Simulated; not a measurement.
# Cs2Ge: one candidate structure, part 2 of 3

Aim: relax Cs2Ge from this start, AlB2 type (P6/mmm, No. 191), and see where it ends.

DFT PBE, scalar-relativistic, plane waves, PAW. The steps go on from the part before.

### 3 Rough relaxation on the coarse mesh (candidate A)

File input.yaml:

```yaml
crystal:
  lattice:
    - [4.7762271963, 0.0, 0.0]
    - [-2.3881135981, 4.1363340862, 0.0]
    - [0.0, 0.0, 5.1570559428]
  atoms:
    - { symbol: Cs, position: [0.3333333333, 0.6666666667, 0.5] }
    - { symbol: Cs, position: [0.6666666667, 0.3333333333, 0.5] }
    - { symbol: Ge, position: [0.0, 0.0, 0.0] }
basis:
  ecutwfc: 420
kpoints:
  mp_grid: { grid: [6, 6, 4] }
hamiltonian:
  xc: pbe
scf:
  occupations: { method: gaussian, width: 0.1 }
  lower_state_search: "off"
output:
  forces: true
  stress: true
  eigenvalues: true
relax:
  adjacent_minimum: "off"
  f_tol: 0.04
  max_steps: 70
  cell: { stress_tol: 0.4 }
```

On the command line:

```sh
$ dft run input.yaml --threads 1 --pin off --max-ram 2560MiB --backend cpu --events-out ev --progress --plain --runs-dir out
```

Standard output:

```text
Warning: RAYON_NUM_THREADS=1 ignored (pool sized by the plan → 1); use --threads N
Engine: dft, aarch64-unknown-linux-gnu
Pseudopotentials: kind: paw
Pseudopotential: Cs, paw, valence charge 9, recommended cutoff 420 eV (normal), Cs.paw
Pseudopotential: Ge, paw, valence charge 14, recommended cutoff 420 eV (normal), Ge.paw
Functional definition: PBE
  parameter kappa = 0.804
  parameter beta = 0.06672455060314922
  exchange = pbe_x(kappa = kappa, mu = beta*pi^2/3)
  correlation = pbe_c(beta = beta)
Crystal: 3 atoms, lattice volume = 101.883 Å³
Basis set: ecut = 420 eV, 1967 PW (Γ), exchange–correlation on 64×64×72 points (8 copies of the dense FFT grid, shifted against one another)
Bands: 20, of which v1, the nominal top of the filled ones, is band 16 counted from 1 (15 counted from 0)
Symmetry: 24 space group operations
Space group: P6/mmm (ITA 191), of the structure as read, at distance tolerance 4.7e-5 Å
k-points: 21 of 144
Non-local potential: Cs, projectors of the file, l = 0: 3, l = 1: 2, l = 2: 2, l = 3: 2
Non-local potential: Ge, projectors of the file, l = 0: 2, l = 1: 2, l = 2: 3, l = 3: 1
PAW form: soft (Blöchl's): semilocal exchange-correlation on the pseudo side does not see the compensation charge
PAW one-centre angular grid: Cs, 194 points (default); XC on 64 Gauss nodes
PAW one-centre angular grid: Ge, 590 points (default); XC on 64 Gauss nodes
Initial density: superposition of atomic densities (neutral atoms: chi_scale 0, normalization atom), corrected by the library's trained network
Initial wavefunctions: pseudopotential atomic-orbital guess
Functional: x = pbe(κ = 0.804, μ = 0.2195149727645171), c = pbe(β = 0.06672455060314922)
SCF iter   1: F=—  HF=-15631.298281 eV  |F-HF|=—  |Δ(HF+E_count)|=         —  Δρ=1.09e-2  dr2=3.03e-1  ethr=1.77e-3  ⟨swp⟩=7.9  Hψ=2425  notcnv=0
preconditioner: auto → Kerker (q_TF=auto, 2.249 Å⁻¹)  [metal: Δε(μ)=0.079 eV  Ē_g=9.741 eV  σ=0.100 eV  W_gap=0.40  n_scr=20 (ndim 8)  ℏωp=15.6 eV  f_vac=0.000  D(μ)=4.48/eV (n_scr^D=28)]
SCF iter   2: F=—  HF=-15631.245873 eV  |F-HF|=—  |Δ(HF+E_count)|=   5.24e-2  Δρ=6.42e-3  dr2=1.23e-1  ethr=9.46e-4  ⟨swp⟩=1.3  Hψ=595  notcnv=0
SCF iter   3: F=—  HF=-15631.214438 eV  |F-HF|=—  |Δ(HF+E_count)|=   3.14e-2  Δρ=1.83e-3  dr2=5.26e-3  ethr=3.83e-4  ⟨swp⟩=2.1  Hψ=564  notcnv=0  defer=1
SCF iter   4: F=—  HF=-15631.215160 eV  |F-HF|=—  |Δ(HF+E_count)|=   7.22e-4  Δρ=8.79e-4  dr2=1.15e-3  ethr=1.64e-5  ⟨swp⟩=2.0  Hψ=721  notcnv=0  defer=4
SCF iter   5: F=—  HF=-15631.214581 eV  |F-HF|=—  |Δ(HF+E_count)|=   5.79e-4  Δρ=2.73e-4  dr2=1.40e-4  ethr=3.60e-6  ⟨swp⟩=2.0  Hψ=740  notcnv=0  defer=4
SCF iter   6: F=—  HF=-15631.214600 eV  |F-HF|=—  |Δ(HF+E_count)|=   1.94e-5  Δρ=1.12e-4  dr2=2.40e-5  ethr=4.36e-7  ⟨swp⟩=2.0  Hψ=741  notcnv=0  defer=4
SCF iter   7: F=—  HF=-15631.214580 eV  |F-HF|=—  |Δ(HF+E_count)|=   2.03e-5  Δρ=2.54e-5  dr2=1.33e-6  ethr=7.49e-8  ⟨swp⟩=2.0  Hψ=575  notcnv=0  defer=6
SCF iter   8: F=-15631.214580 eV  HF=-15631.214580 eV  |F-HF|=1.53e-8  |Δ(HF+E_count)|=   1.43e-7  Δρ=6.22e-6  dr2=7.13e-8  ethr=3.13e-10  ⟨swp⟩=4.9  Hψ=2059  notcnv=0
SCF 1 converged in 8 iterations: F = -15631.214580 eV  dr2 = 7.13e-8
relax step   1: F+E_penalty+E_count = -15631.21458035 eV  Δ(F+E_penalty+E_count) = +0.000e0 eV  max|allowed force component| = 4.318e-17 eV/Å  Δτ_max = 0.0000 Å  P = +19.276 GPa  Ω = 101.883 Å³  (8 SCF iters, dr2 threshold 1.00e-7 eV, accepted)
Crystal: 3 atoms, lattice volume = 111.557 Å³
Basis set: ecut = 420 eV, 2159 PW (Γ), exchange–correlation on 64×64×72 points (8 copies of the dense FFT grid, shifted against one another)
Initial density: handed on by an earlier stage of this run
Initial wavefunctions: those handed on with the density
iter 1 solved again at ethr=3.69e-4 eV; its pass at ethr=3.10e-3 eV (dr2=1.18e-1 eV) is discarded
SCF iter   1: F=—  HF=-15632.786488 eV  |F-HF|=—  |Δ(HF+E_count)|=         —  Δρ=5.69e-3  dr2=1.19e-1  ethr=3.69e-4  ⟨swp⟩=1.1  Hψ=2851  notcnv=0
preconditioner: auto → Kerker (q_TF=auto, 2.216 Å⁻¹)  [metal: Δε(μ)=0.058 eV  Ē_g=9.603 eV  σ=0.100 eV  W_gap=0.31  n_scr=20 (ndim 8)  ℏωp=14.9 eV  f_vac=0.000  D(μ)=6.08/eV (n_scr^D=58)]
SCF iter   2: F=—  HF=-15632.763220 eV  |F-HF|=—  |Δ(HF+E_count)|=   2.33e-2  Δρ=3.28e-3  dr2=4.52e-2  ethr=3.69e-4  ⟨swp⟩=1.3  Hψ=430  notcnv=0
SCF iter   3: F=—  HF=-15632.750331 eV  |F-HF|=—  |Δ(HF+E_count)|=   1.29e-2  Δρ=1.20e-3  dr2=2.99e-3  ethr=1.41e-4  ⟨swp⟩=2.8  Hψ=763  notcnv=0
SCF iter   4: F=—  HF=-15632.748933 eV  |F-HF|=—  |Δ(HF+E_count)|=   1.40e-3  Δρ=5.70e-4  dr2=8.36e-4  ethr=9.33e-6  ⟨swp⟩=2.0  Hψ=901  notcnv=0
SCF iter   5: F=—  HF=-15632.748803 eV  |F-HF|=—  |Δ(HF+E_count)|=   1.30e-4  Δρ=1.68e-4  dr2=7.57e-5  ethr=2.61e-6  ⟨swp⟩=2.0  Hψ=523  notcnv=0
SCF iter   6: F=—  HF=-15632.748801 eV  |F-HF|=—  |Δ(HF+E_count)|=   1.50e-6  Δρ=4.78e-5  dr2=4.85e-6  ethr=2.37e-7  ⟨swp⟩=2.6  Hψ=725  notcnv=0
SCF iter   7: F=—  HF=-15632.748805 eV  |F-HF|=—  |Δ(HF+E_count)|=   3.69e-6  Δρ=1.65e-5  dr2=5.76e-7  ethr=1.52e-8  ⟨swp⟩=2.0  Hψ=749  notcnv=0
SCF iter   8: F=-15632.748805 eV  HF=-15632.748805 eV  |F-HF|=1.48e-9  |Δ(HF+E_count)|=   5.01e-7  Δρ=4.09e-6  dr2=3.51e-8  ethr=9.37e-10  ⟨swp⟩=6.5  Hψ=1839  notcnv=0
SCF 2 converged in 8 iterations: F = -15632.748805 eV  dr2 = 3.51e-8
relax step   2: F+E_penalty+E_count = -15632.74880521 eV  Δ(F+E_penalty+E_count) = -1.534e0 eV  max|allowed force component| = 1.850e-17 eV/Å  Δτ_max = 0.0000 Å  P = +11.573 GPa  Ω = 111.557 Å³  energy of the carried Pulay correction = -3.570e-4 eV  (8 SCF iters, dr2 threshold 3.00e-7 eV, accepted)
Crystal: 3 atoms, lattice volume = 120.530 Å³
Basis set: ecut = 420 eV, 2363 PW (Γ), exchange–correlation on 64×64×72 points (8 copies of the dense FFT grid, shifted against one another)
iter 1 solved again at ethr=3.24e-4 eV; its pass at ethr=3.10e-3 eV (dr2=1.04e-1 eV) is discarded
SCF iter   1: F=—  HF=-15633.763583 eV  |F-HF|=—  |Δ(HF+E_count)|=         —  Δρ=5.63e-3  dr2=1.04e-1  ethr=3.24e-4  ⟨swp⟩=1.0  Hψ=2948  notcnv=0
preconditioner: auto → Kerker (q_TF=auto, 2.187 Å⁻¹)  [metal: Δε(μ)=0.065 eV  Ē_g=9.557 eV  σ=0.100 eV  W_gap=0.35  n_scr=20 (ndim 8)  ℏωp=14.3 eV  f_vac=0.000  D(μ)=6.83/eV (n_scr^D=70)]
SCF iter   2: F=—  HF=-15633.744276 eV  |F-HF|=—  |Δ(HF+E_count)|=   1.93e-2  Δρ=3.02e-3  dr2=3.64e-2  ethr=3.24e-4  ⟨swp⟩=1.2  Hψ=424  notcnv=0
SCF iter   3: F=—  HF=-15633.734563 eV  |F-HF|=—  |Δ(HF+E_count)|=   9.71e-3  Δρ=9.58e-4  dr2=2.06e-3  ethr=1.14e-4  ⟨swp⟩=3.0  Hψ=742  notcnv=0
SCF iter   4: F=—  HF=-15633.733788 eV  |F-HF|=—  |Δ(HF+E_count)|=   7.75e-4  Δρ=4.84e-4  dr2=7.15e-4  ethr=6.44e-6  ⟨swp⟩=2.0  Hψ=906  notcnv=0
SCF iter   5: F=—  HF=-15633.733652 eV  |F-HF|=—  |Δ(HF+E_count)|=   1.36e-4  Δρ=1.52e-4  dr2=8.12e-5  ethr=2.23e-6  ⟨swp⟩=2.6  Hψ=716  notcnv=0
SCF iter   6: F=—  HF=-15633.733665 eV  |F-HF|=—  |Δ(HF+E_count)|=   1.23e-5  Δρ=4.41e-5  dr2=4.70e-6  ethr=2.54e-7  ⟨swp⟩=2.6  Hψ=713  notcnv=0
SCF iter   7: F=—  HF=-15633.733668 eV  |F-HF|=—  |Δ(HF+E_count)|=   3.33e-6  Δρ=1.42e-5  dr2=4.71e-7  ethr=1.47e-8  ⟨swp⟩=2.0  Hψ=753  notcnv=0
SCF iter   8: F=-15633.733668 eV  HF=-15633.733668 eV  |F-HF|=7.29e-9  |Δ(HF+E_count)|=   3.29e-7  Δρ=3.95e-6  dr2=4.22e-8  ethr=9.37e-10  ⟨swp⟩=6.5  Hψ=1930  notcnv=0
SCF 3 converged in 8 iterations: F = -15633.733668 eV  dr2 = 4.22e-8
relax step   3: F+E_penalty+E_count = -15633.73366826 eV  Δ(F+E_penalty+E_count) = -9.849e-1 eV  max|allowed force component| = 1.696e-17 eV/Å  Δτ_max = 0.0000 Å  P = +6.817 GPa  Ω = 120.530 Å³  energy of the carried Pulay correction = -6.635e-4 eV  (8 SCF iters, dr2 threshold 3.00e-7 eV, accepted)
[... from here on, the SCF cycles and remarks between the steps are left out ...]
relax step   4: F+E_penalty+E_count = -15634.40351157 eV  Δ(F+E_penalty+E_count) = -6.698e-1 eV  max|allowed force component| = 1.156e-17 eV/Å  Δτ_max = 0.0000 Å  P = +3.646 GPa  Ω = 128.060 Å³  energy of the carried Pulay correction = -9.074e-4 eV  (8 SCF iters, dr2 threshold 3.00e-7 eV, accepted)
relax step   5: F+E_penalty+E_count = -15634.82558443 eV  Δ(F+E_penalty+E_count) = -4.221e-1 eV  max|allowed force component| = 5.108e-18 eV/Å  Δτ_max = 0.0000 Å  P = +1.365 GPa  Ω = 132.881 Å³  energy of the carried Pulay correction = -1.064e-3 eV  (7 SCF iters, dr2 threshold 3.00e-7 eV, accepted)
relax step   6: F+E_penalty+E_count = -15635.00372448 eV  Δ(F+E_penalty+E_count) = -1.781e-1 eV  max|allowed force component| = 2.313e-18 eV/Å  Δτ_max = 0.0000 Å  P = +0.117 GPa  Ω = 133.209 Å³  energy of the carried Pulay correction = -1.088e-3 eV  (7 SCF iters, dr2 threshold 3.00e-7 eV, accepted)
relax step   7: F+E_penalty+E_count = -15635.07824199 eV  Δ(F+E_penalty+E_count) = -7.452e-2 eV  max|allowed force component| = 1.850e-17 eV/Å  Δτ_max = 0.0000 Å  P = -0.330 GPa  Ω = 129.824 Å³  energy of the carried Pulay correction = -1.002e-3 eV  (7 SCF iters, dr2 threshold 3.00e-7 eV, accepted)
relax step   8: F+E_penalty+E_count = -15635.12718306 eV  Δ(F+E_penalty+E_count) = -4.894e-2 eV  max|allowed force component| = 2.544e-17 eV/Å  Δτ_max = 0.0000 Å  P = -0.431 GPa  Ω = 124.788 Å³  energy of the carried Pulay correction = -8.615e-4 eV  (8 SCF iters, dr2 threshold 3.00e-7 eV, accepted)
relax step   9: F+E_penalty+E_count = -15635.16211330 eV  Δ(F+E_penalty+E_count) = -3.493e-2 eV  max|allowed force component| = 2.467e-17 eV/Å  Δτ_max = 0.0000 Å  P = -0.346 GPa  Ω = 118.611 Å³  energy of the carried Pulay correction = -6.767e-4 eV  (7 SCF iters, dr2 threshold 3.00e-7 eV, accepted)
relax step  10: F+E_penalty+E_count = -15635.15889859 eV  Δ(F+E_penalty+E_count) = +3.215e-3 eV  max|allowed force component| = 2.390e-17 eV/Å  Δτ_max = 0.0000 Å  P = +0.004 GPa  Ω = 114.207 Å³  energy of the carried Pulay correction = -5.365e-4 eV  (7 SCF iters, dr2 threshold 3.00e-7 eV, rejected (line search))
relax step  11: F+E_penalty+E_count = -15635.16220056 eV  Δ(F+E_penalty+E_count) = -8.726e-5 eV  max|allowed force component| = 2.776e-17 eV/Å  Δτ_max = 0.0000 Å  P = +0.472 GPa  Ω = 115.116 Å³  energy of the carried Pulay correction = -5.616e-4 eV  (8 SCF iters, rejected (line search))
relax step  12: F+E_penalty+E_count = -15635.16423742 eV  Δ(F+E_penalty+E_count) = -2.124e-3 eV  max|allowed force component| = 1.388e-17 eV/Å  Δτ_max = 0.0000 Å  P = -0.160 GPa  Ω = 117.479 Å³  energy of the carried Pulay correction = -6.404e-4 eV  (8 SCF iters, accepted)
relax step  13: F+E_penalty+E_count = -15635.38973552 eV  Δ(F+E_penalty+E_count) = -2.255e-1 eV  max|allowed force component| = 1.696e-17 eV/Å  Δτ_max = 0.0000 Å  P = +2.089 GPa  Ω = 117.479 Å³  stress off target by 3.18e0 GPa  SCF on the basis re-selected at this cell (its energy is not comparable with the rows above)  (8 SCF iters)
relax step  14: F+E_penalty+E_count = -15635.46513509 eV  Δ(F+E_penalty+E_count) = -7.540e-2 eV  max|allowed force component| = 2.621e-17 eV/Å  Δτ_max = 0.0000 Å  P = +1.363 GPa  Ω = 120.939 Å³  energy of the carried Pulay correction = -1.324e-4 eV  (6 SCF iters, dr2 threshold 3.00e-7 eV, accepted)
relax step  15: F+E_penalty+E_count = -15635.52083611 eV  Δ(F+E_penalty+E_count) = -5.570e-2 eV  max|allowed force component| = 4.163e-17 eV/Å  Δτ_max = 0.0000 Å  P = +0.342 GPa  Ω = 128.392 Å³  energy of the carried Pulay correction = -6.168e-4 eV  (7 SCF iters, dr2 threshold 3.00e-7 eV, accepted)
relax step  16: F+E_penalty+E_count = -15635.52700653 eV  Δ(F+E_penalty+E_count) = -6.170e-3 eV  max|allowed force component| = 4.626e-18 eV/Å  Δτ_max = 0.0000 Å  P = +0.076 GPa  Ω = 130.280 Å³  energy of the carried Pulay correction = -7.510e-4 eV  (6 SCF iters, dr2 threshold 3.00e-7 eV, accepted)
iter 1 solved again at ethr=3.64e-6 eV; its pass at ethr=3.10e-3 eV (dr2=1.17e-3 eV) is discarded
SCF iter   1: F=—  HF=-15635.497365 eV  |F-HF|=—  |Δ(HF+E_count)|=         —  Δρ=1.14e-3  dr2=1.09e-4  ethr=3.64e-6  ⟨swp⟩=2.6  Hψ=3133  notcnv=0
preconditioner: auto → Kerker (q_TF=auto, 2.159 Å⁻¹)  [metal: Δε(μ)=0.055 eV  Ē_g=9.540 eV  σ=0.100 eV  W_gap=0.30  n_scr=26 (ndim 8)  ℏωp=13.8 eV  f_vac=0.000  D(μ)=1.66/eV (n_scr^D=6)]
SCF iter   2: F=—  HF=-15635.520415 eV  |F-HF|=—  |Δ(HF+E_count)|=   2.30e-2  Δρ=5.72e-4  dr2=1.04e-5  ethr=3.42e-7  ⟨swp⟩=2.0  Hψ=613  notcnv=0
SCF iter   3: F=—  HF=-15635.526873 eV  |F-HF|=—  |Δ(HF+E_count)|=   6.46e-3  Δρ=2.19e-4  dr2=4.79e-6  ethr=3.26e-8  ⟨swp⟩=2.0  Hψ=687  notcnv=0
SCF iter   4: F=—  HF=-15635.527905 eV  |F-HF|=—  |Δ(HF+E_count)|=   1.03e-3  Δρ=4.46e-5  dr2=1.54e-6  ethr=1.50e-8  ⟨swp⟩=2.0  Hψ=757  notcnv=0
SCF iter   5: F=—  HF=-15635.527938 eV  |F-HF|=—  |Δ(HF+E_count)|=   3.23e-5  Δρ=9.32e-6  dr2=3.18e-7  ethr=4.83e-9  ⟨swp⟩=2.0  Hψ=757  notcnv=0
SCF iter   6: F=—  HF=-15635.527938 eV  |F-HF|=—  |Δ(HF+E_count)|=   6.20e-7  Δρ=2.21e-6  dr2=2.35e-8  ethr=9.94e-10  ⟨swp⟩=2.0  Hψ=482  notcnv=0
SCF iter   7: F=-15635.527938 eV  HF=-15635.527938 eV  |F-HF|=1.29e-10  |Δ(HF+E_count)|=   2.79e-8  Δρ=6.90e-7  dr2=1.28e-9  ethr=6.00e-12  ⟨swp⟩=3.2  Hψ=1758  notcnv=0
SCF 17 converged in 7 iterations: F = -15635.527938 eV  dr2 = 1.28e-9
relax step  17: F+E_penalty+E_count = -15635.52793831 eV  Δ(F+E_penalty+E_count) = -9.318e-4 eV  max|allowed force component| = 3.084e-18 eV/Å  Δτ_max = 0.0000 Å  P = +0.086 GPa  Ω = 130.280 Å³  stress off target by 8.64e-2 GPa  SCF on the basis re-selected at this cell (its energy is not comparable with the rows above)  (7 SCF iters)
basis re-selected at this cell: Δ(F+E_penalty+E_count) = -9.318e-4 eV, ΔP = +0.010 GPa vs the last step (what re-selecting the basis moved, of the pressure what is left beyond the Pulay correction that the steps carried, after the strain that the cell walked since its last selection, with what the two solves' SCF thresholds leave and, on support functions, any second-order correction that the steps lacked; it is no measure of the basis error at this ecutwfc). This SCF's stress stands 8.64e-2 GPa from its target on what of the cell is left free (relax.cell.stress_tol is 4.00e-1 GPa) and its largest allowed force component is 3.08e-18 eV/Å (relax.f_tol is 4.00e-2 eV/Å): within both
SCF converged after 7 iterations
Free energy (F): -15635.527938 eV
Harris-Foulkes:  -15635.527938 eV  (|F-HF|=1.29e-10)
Internal energy: -15635.519534 eV  (E = F + TS)
E sigma→0 (E₀):  -15635.523736 eV
Entropy (-TS):   -0.008404 eV (-2.801 meV/atom)
Fermi energy:    6.251265 eV
--- Per-component energies (eV) ---
  E_band       = -266.299841
  E_kinetic    = 394.558538
  E_local      = -3271.927253  (includes V_loc(G=0)·N_el)
  E_nonlocal   = 475.729329
  E_hartree    = 1400.450597
  E_xc         = -423.095592
  E_vxc        = -316.062711  (∫ρ·V_xc dr)
  E_paw        = -12150.630680  (= ΣΔE_a)
  E_vpaw       = -349.498029  (= ΣTr[D̂ρ^β])
  E_aug_tail   = 0.000317  (compensation charges beyond the density's cutoff)
  E_ewald      = -2060.604791
  E_smearing   = -0.008404  (= −TS)
  E_closure    = -0.000000  (closes the sum)
  Σ components = -15635.527938   (vs F -15635.527938, Δ=0.00e0)
--- Forces (eV/Å), atoms counted from 1 ---
  atom   1  Cs    -0.00000000    -0.00000000     0.00000000
  atom   2  Cs     0.00000000    -0.00000000    -0.00000000
  atom   3  Ge    -0.00000000     0.00000000     0.00000000
  max |Σ_I F_I| component: 6.94e-18 eV/Å
--- Stress (GPa, compression-positive) ---
        0.086390      -0.000000       0.000000
       -0.000000       0.086390      -0.000000
        0.000000      -0.000000       0.084522
  P = ⅓ Tr σ = 0.0858 GPa (0.858 kbar)
--- Band table (eV; the first three rows and the last of 21) ---
  k-point 0: bands = ["-17.8028", "-17.7439", "-17.7439", "-17.5932", "-17.5932", "-17.0478", "-16.7555", "-4.3051", "-4.3051", "-3.2474", "-3.2474", "-2.8419", "-2.5819", "-1.2216", "5.7341", "5.7341", "7.0957", "8.5826", "8.9509", "9.8015"]
  k-point 1: bands = ["-17.7957", "-17.7460", "-17.7460", "-17.5930", "-17.5930", "-16.9190", "-16.6332", "-4.1384", "-4.1384", "-4.0114", "-3.6195", "-3.1059", "-3.1059", "-0.7014", "6.1043", "6.1043", "6.5274", "8.4315", "8.4315", "8.8163"]
  k-point 2: bands = ["-17.7886", "-17.7480", "-17.7480", "-17.5928", "-17.5928", "-16.7825", "-16.5042", "-4.9303", "-4.4757", "-3.9587", "-3.9587", "-2.9557", "-2.9557", "-0.0181", "4.6762", "6.5578", "6.5578", "7.1815", "7.1815", "9.7135"]
  k-point 20: bands = ["-17.7886", "-17.7481", "-17.7481", "-17.5928", "-17.5928", "-16.6462", "-16.6462", "-4.7008", "-4.7008", "-4.1123", "-3.4680", "-3.4680", "-2.7632", "-0.1480", "4.9302", "6.2838", "6.2838", "7.2871", "9.8457", "9.8457"]
--- Relaxed structure (15 steps of the walk, 13 accepted, 2 SCFs on fresh bases) ---
  F+E_penalty+E_count = -15635.52793831 eV   max|allowed force component| = 3.084e-18 eV/Å   (the final SCF, on the basis selected at the relaxed cell)
  cell:  # Å, volume = 130.2801 Å³
    - [6.4510985624050665, -3.899055536490773e-11, 0.0]
    - [-3.2255492811687665, 5.586815237379554, 0.0]
    - [0.0, 0.0, 3.614764737053501]
  atoms:
    - { symbol: Cs, position: [0.3333333333333333, 0.6666666666666667, 0.5] }
    - { symbol: Cs, position: [0.6666666666666666, 0.3333333333333334, 0.5] }
    - { symbol: Ge, position: [1.6580517731984763e-34, 5.690822664335418e-35, 0.0] }
```

Wall time 45 s (1 thread of Arm Neoverse V2, shared host); peak memory 0.4 GiB.

The steps of the relaxation:

| step | E - E(step 1) (eV/cell) | largest force component (eV/Å) | pressure (GPa) | volume (Å³) |
| --- | --- | --- | --- | --- |
| 1 | 0.0000 | 0.0000 | 19.28 | 101.88 |
| 2 | -1.5342 | 0.0000 | 11.57 | 111.56 |
| 3 | -2.5191 | 0.0000 | 6.82 | 120.53 |
| 4 | -3.1889 | 0.0000 | 3.65 | 128.06 |
| 5 | -3.6110 | 0.0000 | 1.37 | 132.88 |
| 6 | -3.7891 | 0.0000 | 0.12 | 133.21 |
| 7 | -3.8637 | 0.0000 | -0.33 | 129.82 |
| 8 | -3.9126 | 0.0000 | -0.43 | 124.79 |
| 9 | -3.9475 | 0.0000 | -0.35 | 118.61 |
| 10 | -3.9443 | 0.0000 | 0.00 | 114.21 |
| 11 | -3.9476 | 0.0000 | 0.47 | 115.12 |
| 12 | -3.9497 | 0.0000 | -0.16 | 117.48 |
| 13 | -4.1752 | 0.0000 | 2.09 | 117.48 |
| 14 | -4.2506 | 0.0000 | 1.36 | 120.94 |
| 15 | -4.3063 | 0.0000 | 0.34 | 128.39 |
| 16 | -4.3124 | 0.0000 | 0.08 | 130.28 |
| 17 | -4.3134 | 0.0000 | 0.09 | 130.28 |

Step 1 is the start. Steps 13, 17 each repeat the geometry before them on a plane-wave basis chosen anew, so the energy can jump there without any move. Steps 10, 11 were tried and not accepted.

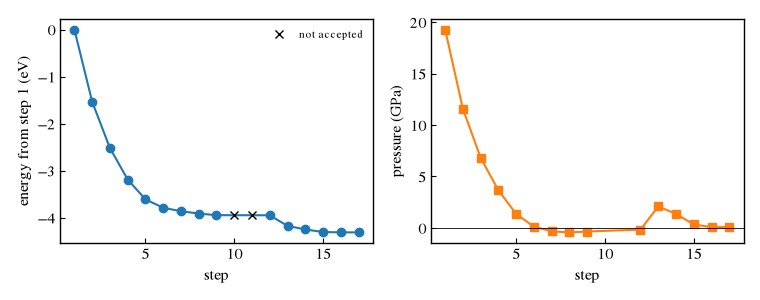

Energy and pressure along the relaxation.

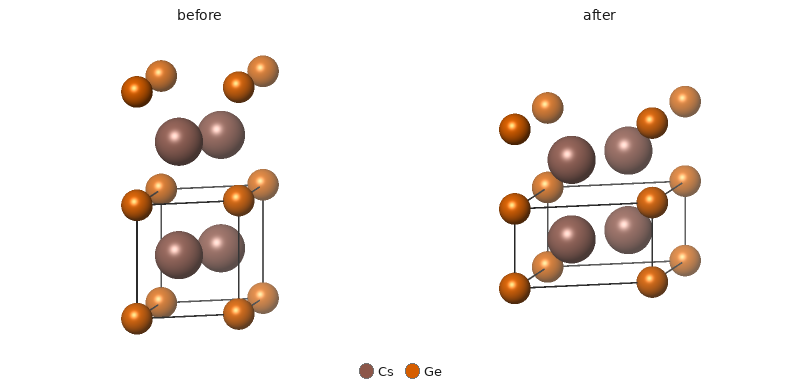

The structure before (left) and after (right) the relaxation, drawn at the same scale.

|  | before | after | change |
| --- | --- | --- | --- |
| a (Å) | 4.776 | 6.451 | +35.1 % |
| b (Å) | 4.776 | 6.451 | +35.1 % |
| c (Å) | 5.157 | 3.615 | -29.9 % |
| volume (Å³/atom) | 33.96 | 43.43 | +27.9 % |
| shortest distance (Å) | 2.758 | 3.615 | +31.1 % |
| space group (0.01 Å) | P6/mmm | P6/mmm | same |

Forces and stress were held to the start's 24 operations: a distortion of lower symmetry was not tested.

[end of part 2 of 3]
